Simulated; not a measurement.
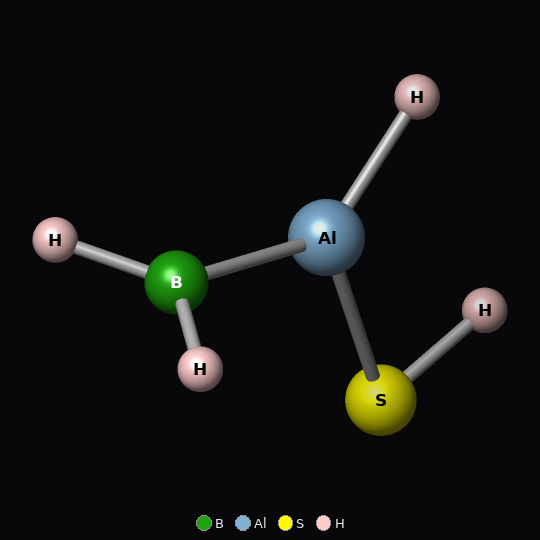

Starting geometry of the run.

Input:

```yaml
crystal:
  periodic: [false, false, false]
  atoms:
    - {symbol: B, position_ang: [-1.389430, 0.489020, -0.768700]}
    - {symbol: Al, position_ang: [0.299600, 0.181850, 0.391190]}
    - {symbol: S, position_ang: [1.647310, -1.525060, 0.027440]}
    - {symbol: H, position_ang: [-2.311560, -0.243960, -0.725780]}
    - {symbol: H, position_ang: [-1.452260, 1.282800, -1.636190]}
    - {symbol: H, position_ang: [0.891350, 1.004520, 1.581160]}
    - {symbol: H, position_ang: [2.314980, -1.189160, 1.130880]}
basis:
  gaussian: {orbitals: def2-TZVP}
hamiltonian: {xc: pbe0, dispersion: d4}
relax: {f_tol: 0.005, max_steps: 200}
```

Command:

```sh
dft run in.yaml --threads 2 --pin off --events-out ev --progress --plain --max-ram 4352MiB
```

Result (its end):

```
mean field -18166.15966822 eV, -667.5940543418 hartree, gradient 1.1e-5 eV, S^2 0.000000; 1 other end points of the search recorded, 0 dependent functions left out
the calculation of the forces begins
reference -18166.15970164 eV, -667.5940555701 hartree; 19, 19 occupied and 110, 110 virtual orbitals, 895 factors
Total energy: -18166.25940940 eV, -667.5977197625 hartree
Atom 0 at    -1.369780     0.451220    -0.803862 Å, force    -0.002379     0.001615    -0.002457 eV/Å
Atom 1 at     0.310597     0.161340     0.453030 Å, force     0.000257     0.001399     0.003751 eV/Å
Atom 2 at     1.658358    -1.504729    -0.012763 Å, force     0.002071    -0.000965     0.000714 eV/Å
Atom 3 at    -2.430258    -0.066733    -0.592641 Å, force     0.000988     0.000384     0.000454 eV/Å
Atom 4 at    -1.335011     1.153854    -1.774764 Å, force     0.000016    -0.000700     0.000895 eV/Å
Atom 5 at     0.682748     1.052669     1.714802 Å, force    -0.000703    -0.001695    -0.002692 eV/Å
Atom 6 at     2.483336    -1.247612     1.016198 Å, force    -0.000251    -0.000036    -0.000665 eV/Å
Dipole moment:    -0.075945     0.160093     0.094205 e Å
```

The PBE0-D4/def2-TZVP relaxation behind this (7 atoms in its input) took 25 s (wall time) on 2 threads of Arm Neoverse V2. The host was shared with other jobs. The program was a development build.
